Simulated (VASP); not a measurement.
# How a change of volume changes Rh

How do stress and energy of Rh follow a change of volume?

Method: r2SCAN; plane waves and PAW (Rh_pv), in the first sound run; inputs show where later runs differ, in VASP 6.6.1.

## (1) The structure

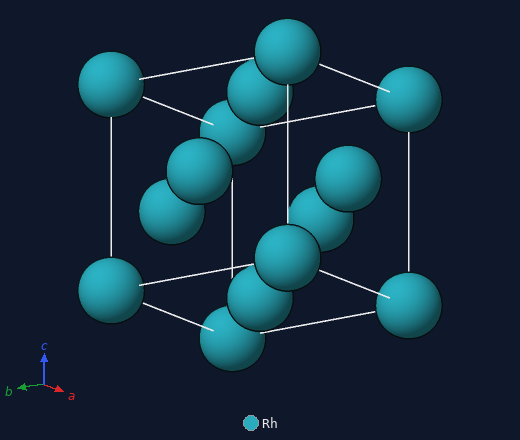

The starting structure, seen from a free direction (rhodium blue). This picture shows the conventional cell, with its axes. Some periodic images of atoms are drawn too.

As a file:

```xyz
1
Lattice="0.0000 1.9000 1.9000 1.9000 0.0000 1.9000 1.9000 1.9000 0.0000" Properties=species:S:1:pos:R:3 pbc="T T T"
Rh    0.0000    0.0000    0.0000
```

## (2) Relax the crystal, r2SCAN

The series starts from the cell that this level prefers, so that zero strain is near zero stress.

Level: r2SCAN; plane waves and PAW (Rh_pv).

INCAR reads:

```
SYSTEM = Rh
PREC = Accurate
ENCUT = 450
EDIFF = 1E-07
NELM = 120
ISMEAR = 1
SIGMA = 0.15
LREAL = .FALSE.
ALGO = Normal
METAGGA = R2SCAN
LASPH = .TRUE.
NBANDS = 13
LORBIT = 11
LWAVE = .FALSE.
LCHARG = .FALSE.
KPAR = 8
IBRION = 2
NSW = 40
ISIF = 3
EDIFFG = -0.005
POTIM = 0.4
```

POSCAR reads:

```
Rh
1.0
    0.0000000000      1.9000000000      1.9000000000
    1.9000000000      0.0000000000      1.9000000000
    1.9000000000      1.9000000000      0.0000000000
Rh
1
Direct
    0.0000000000      0.0000000000      0.0000000000
```

KPOINTS reads:

```
Automatic mesh
0
Gamma
27 27 27
0 0 0
```

PAW data sets: Rh_pv (PBE family, release 64).

The run is started by

```bash
$ mpirun -np 8 vasp_std
```

The log of the run:

```text
[banner, memory and clock lines left out]
running    8 mpi-ranks, on    1 nodes
[...]
|                                                                             |
|           W    W    AA    RRRRR   N    N  II  N    N   GGGG   !!!           |
|           W    W   A  A   R    R  NN   N  II  NN   N  G    G  !!!           |
|           W    W  A    A  R    R  N N  N  II  N N  N  G       !!!           |
|           W WW W  AAAAAA  RRRRR   N  N N  II  N  N N  G  GGG   !            |
|           WW  WW  A    A  R   R   N   NN  II  N   NN  G    G                |
|           W    W  A    A  R    R  N    N  II  N    N   GGGG   !!!           |
|                                                                             |
|     For optimal performance we recommend to set                             |
|       NCORE = 2 up to number-of-cores-per-socket                            |
|     NCORE specifies how many cores store one orbital (NPAR=cpu/NCORE).      |
|     This setting can greatly improve the performance of VASP for DFT.       |
[...]
DAV:   9    -0.241366481610E+02    0.17512E-07   -0.74184E-10  7380   0.395E-04
   2 F= -.24136648E+02 E0= -.24136960E+02  d E =0.326720E-03
 trial-energy change:    0.000327  1 .order    0.000311   -0.000753    0.001376
 step:   0.3439(harm=  0.3538)  dis= 0.00000  next Energy=   -24.137104 (dE=-0.129E-03)
[...]
N       E                     dE             d eps       ncg     rms          rms(c)
DAV:   1    -0.241487516762E+02   -0.12103E-01   -0.14976E-01 14560   0.589E+00    0.760E-01
DAV:   2    -0.241370406146E+02    0.11711E-01   -0.21894E-02 14590   0.214E+00    0.126E-01
DAV:   3    -0.241370585030E+02   -0.17888E-04   -0.35898E-04 15000   0.219E-01    0.757E-02
DAV:   4    -0.241371068152E+02   -0.48312E-04   -0.35970E-05 15025   0.726E-02    0.169E-02
DAV:   5    -0.241371058987E+02    0.91646E-06   -0.10034E-05 16280   0.423E-02    0.565E-03
DAV:   6    -0.241371030862E+02    0.28126E-05   -0.58641E-07 15125   0.896E-03    0.821E-04
DAV:   7    -0.241371032986E+02   -0.21239E-06   -0.26421E-08  7455   0.232E-03    0.384E-04
DAV:   8    -0.241371033180E+02   -0.19464E-07   -0.54344E-09  7310   0.101E-03
   3 F= -.24137103E+02 E0= -.24137417E+02  d E =-.128437E-03
[...]
reached required accuracy - stopping structural energy minimisation
```

It took 82 s on 8 MPI ranks of AMD EPYC 9R45, shared host; peak memory 1.4 GiB; 10 min of CPU time.

Lines that name or quote the potential files are left out of all logs, and their timing lines are given in words.

Parts of OUTCAR (step 2):

```text
  Total        0.0016396      0.0016396      0.0016396      0.0000000     -0.0000000      0.0000000
  in kB        0.1908872      0.1908872      0.1908872      0.0000000     -0.0000000      0.0000000
  external PRESSURE =       0.1908872 kB  Pullay stress =       0.0000000 kB

 POSITION                                       TOTAL-FORCE (eV/Angst)
 -----------------------------------------------------------------------------------
      0.00000      0.00000      0.00000         0.000000      0.000000      0.000000
 -----------------------------------------------------------------------------------
    total drift:                               -0.000000     -0.000000     -0.000000

  FREE ENERGIE OF THE ION-ELECTRON SYSTEM (eV)
  ---------------------------------------------------
  free  energy   TOTEN  =       -24.1371033180 eV

  energy  without entropy=      -24.1380453518  energy(sigma->0) =      -24.13741733

 reached required accuracy - stopping structural energy minimisation

[... 3 further parts left out ...]
[key lines of the parts left out:]
E-fermi :  11.7151
```

Numbers from this step:

```
energy(sigma→0) of the program : -24.1374 eV
stress, compression positive   : xx, yy, zz 0.02, 0.02, 0.02 GPa
volume                         : 13.762 Å³
ionic steps                    : 3
```

## (3) Relax at fixed volume, r2SCAN

One member in full: the volume is scaled by 1.04, and the cell is held.

Level: r2SCAN; plane waves and PAW (Rh_pv).

INCAR, as its differences from that of step 2:

```diff
@@ -15,7 +15,8 @@
 LCHARG = .FALSE.
-KPAR = 8
+KPAR = 2
 IBRION = 2
 NSW = 40
-ISIF = 3
-EDIFFG = -0.005
+ISIF = 2
+EDIFFG = -0.004
 POTIM = 0.4
+MAXMIX = 40
```

POSCAR reads:

```
Rh
1.0
    0.0000000000      1.9270636407      1.9270636407
    1.9270636407      0.0000000000      1.9270636407
    1.9270636407      1.9270636407      0.0000000000
Rh
1
Direct
    0.0000000000      0.0000000000      0.0000000000
```

KPOINTS is that of step 2.

The run is started by

```bash
$ mpirun -np 2 vasp_std
```

The log of the run:

```text
[banner, memory and clock lines left out]
running    2 mpi-ranks, on    1 nodes
[...]
[... a notice as in an earlier step ...]

 LDA part: xc-table for (None), standard interpolation
 POSCAR, INCAR and KPOINTS ok, starting setup
[...]
entering main loop
       N       E                     dE             d eps       ncg     rms          rms(c)
DAV:   1     0.916112188467E+02    0.91611E+02   -0.84241E+03 14684   0.113E+03
DAV:   2    -0.276839323525E+02   -0.11930E+03   -0.11414E+03 15625   0.340E+02
DAV:   3    -0.291124238186E+02   -0.14285E+01   -0.14253E+01 17605   0.422E+01
DAV:   4    -0.291182762368E+02   -0.58524E-02   -0.58512E-02 16686   0.281E+00
[...]
DAV:  10    -0.241201867100E+02   -0.52915E-04   -0.17299E-04 15430   0.162E-01    0.348E-02
DAV:  11    -0.241201737779E+02    0.12932E-04   -0.16175E-05 15030   0.551E-02    0.885E-04
DAV:  12    -0.241201737645E+02    0.13350E-07   -0.17785E-07 15630   0.499E-03
   1 F= -.24120174E+02 E0= -.24120473E+02  d E =-.241202E+02
[...]
reached required accuracy - stopping structural energy minimisation
```

Run time: 1.9 min. Hardware: 2 MPI ranks; peak memory 0.34 GiB; 3.7 min of CPU time.

OUTCAR, selected parts (step 3):

```text
  Total       -0.8936948     -0.8936948     -0.8936948      0.0000000      0.0000000      0.0000000
  in kB     -100.0418385   -100.0418385   -100.0418385      0.0000000      0.0000000      0.0000000
  external PRESSURE =    -100.0418385 kB  Pullay stress =       0.0000000 kB

 POSITION                                       TOTAL-FORCE (eV/Angst)
 -----------------------------------------------------------------------------------
      0.00000      0.00000      0.00000         0.000000      0.000000     -0.000000
 -----------------------------------------------------------------------------------
    total drift:                               -0.000000     -0.000000     -0.000000

  FREE ENERGIE OF THE ION-ELECTRON SYSTEM (eV)
  ---------------------------------------------------
  free  energy   TOTEN  =       -24.1201737645 eV

  energy  without entropy=      -24.1210710958  energy(sigma->0) =      -24.12047287

[... 2 parts as in an earlier step ...]

[... 2 further parts left out ...]
[key lines of the parts left out:]
E-fermi :  11.0091
```

Read from the output:

```
energy(sigma→0) of the program : -24.1205 eV
stress, compression positive   : xx, yy, zz -10.00, -10.00, -10.00 GPa
ionic steps                    : 1
```

## (4) The table

The other members went through these steps as far as the tables show, with the same cutoff and, step by step, the same mesh; 8 runs are not shown. The session took 0.73 core hours (wall time by ranks) on a shared machine.

```csv
volume over the relaxed volume,volume (Å³/atom),pressure (GPa),energy above the unstrained row (meV/atom)
0.940,12.936,20.567,51.140
0.960,13.212,12.867,22.106
0.980,13.487,6.051,5.539
0.990,13.624,?,?
1,13.762,0.025,0.000
1.010,13.900,-2.722,0.964
1.020,14.037,-5.302,4.202
1.040,14.313,-10.004,17.024
1.060,14.588,-14.149,37.440
```

## (5) A fit to the known rows

Fitting a cubic to the 8 known rows (u: logarithm of the volume ratio) gives pressure = − 867.6 u³ + 735.8 u² − 283.2 u + 0.02341 in GPa; the residuals are 8.1e-4 GPa r.m.s.

For the withheld row, u = -0.01005, the fit gives 2.944 GPa.

## (6) Prediction against calculation

The calculation gives 2.947 GPa, so the prediction is 0.003 GPa too low.

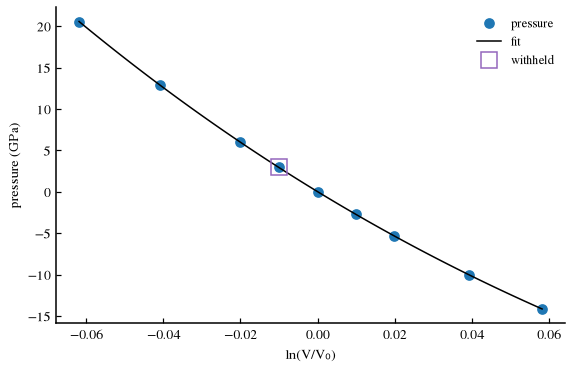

The rows, the fit and the withheld row.

A cubic of the pressure in ln(V/V₀) through all rows has the slope −B at V₀: B = 283 GPa, and its curvature gives B′ = 5.2.

## (7) Summary of results

| Property | Result |
| --- | --- |
| error of the predicted pressure | -0.003 GPa |
| bulk modulus | 283 GPa |

In words: The slope of the energy gives 0.27 GPa at the relaxed volume where the pressure column has 0.02 GPa, a mark of the finite basis or of the smearing. These are static values: temperature and zero-point motion are left out. In a metal the slopes also depend on mesh and smearing, which were held through the series.

[Lines on the potential files, build, host, timing and source positions are cut from VASP's logs without a mark.]

[Logs are printed without paths, hosts, clocks, repeated set-up lines and the standing remarks that a program may print on its own settings, such as how far it seeks lower states.]

[Hosts, paths, dates, database ids (printed as entryN), source tags and the programs' standing remarks are cut or masked in the printed files.]

[In band tables of VASP the shares of atoms and orbitals are scaled to a sum of 1 inside the atoms' spheres.]
